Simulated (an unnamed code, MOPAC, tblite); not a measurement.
## A ladder of methods for [C9H8BiF3NO2]+

[C9H8BiF3NO2]+: 24 atoms, total charge +1, spin state singlet. Geometry: a GFN2-xTB relaxation, a rough one for these elements and not checked as a minimum.

```xyz
24

Bi    1.2120    0.4555    1.2724
N     3.9079    1.0549    0.5252
C     3.8029   -0.2826    0.5450
C     2.7664   -0.7425   -0.2790
C     2.1752    0.4565   -0.8520
C     2.9822    1.5275   -0.2961
H     4.4933   -0.8703    1.1210
H     2.5408   -1.7551   -0.5511
H     1.5631    0.5053   -1.7320
H     2.9302    2.5718   -0.5415
O    -0.6779    1.5910    0.7416
C    -1.7661    1.1701    0.2526
C    -2.8063    2.1810   -0.0656
C    -2.0708   -0.1887   -0.0113
C    -1.2593   -1.2458    0.2939
C    -1.7526   -2.6777   -0.0166
F    -2.0415   -3.3229    1.1107
F    -2.8400   -2.6819   -0.7826
F    -0.8003   -3.3568   -0.6527
O    -0.0979   -1.2616    0.8422
H    -2.4728    3.1768    0.2129
H    -3.0289    2.1534   -1.1322
H    -3.7316    1.9403    0.4569
H    -3.0280   -0.3981   -0.4617
```

Quantity: the HOMO–LUMO gap, in eV. The values are calculated.

```tsv
level	kind	program	value (eV)	CPU time
MNDO	semi-empirical	MOPAC	3.38	-
PM6	semi-empirical	MOPAC	7.85	-
PM7	semi-empirical	MOPAC	6.62	-
GFN1-xTB	semi-empirical	tblite	2.77	-
HF/def2-SVP (core potential)	Hartree–Fock	unnamed code	11.10	1.8 min
SVWN5/def2-SVP (core potential)	LDA	unnamed code	3.22	70 s
BLYP/def2-SVP (core potential)	GGA	unnamed code	3.39	78 s
PBE0/def2-SVP (core potential)	global hybrid	unnamed code	5.34	2 min
wB97X/def2-SVP (core potential)	range-separated hybrid	unnamed code	9.45	3.6 min
```

The values span 2.77 to 11.10 eV. Orbital gaps aren't excitation energies; they tend to grow with the share of exact exchange. CPU times are rough (shared hosts, several kinds of processor): they show what a rung costs within a factor of a few.

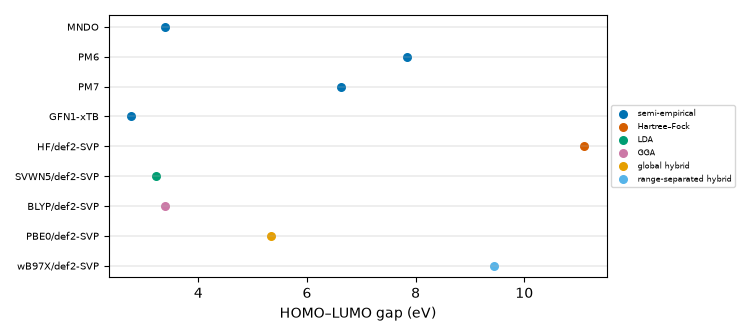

The values of the table, level by level.

Hardware for the timed runs behind this: 1 to 8 threads of Arm Neoverse N1 or Intel Xeon 6975P-C (Granite Rapids). The machines were shared with other jobs. The unnamed code was a development build.
